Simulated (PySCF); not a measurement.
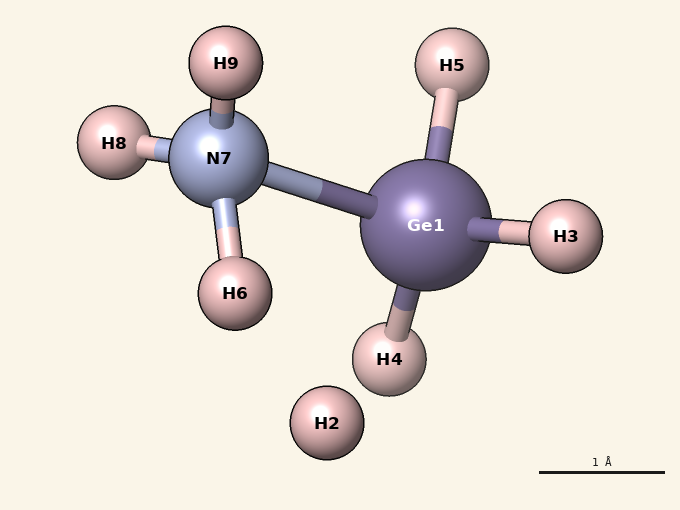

The picture comes from a calculation with PySCF.

Numbered structure. Geometry: start.

> Describe the coordination of atom 1.

Ge1 has 4 neighbours (H3 at 1.48, H4 at 1.48, H5 at 1.53, N7 at 1.98 Å); the arrangement is tetrahedral.

Timing: the PBE0-D4/def2-SVP run behind this (9 atoms in its input) took 53 s of wall time on 4 threads of Arm Neoverse V2. The host was shared with other jobs.
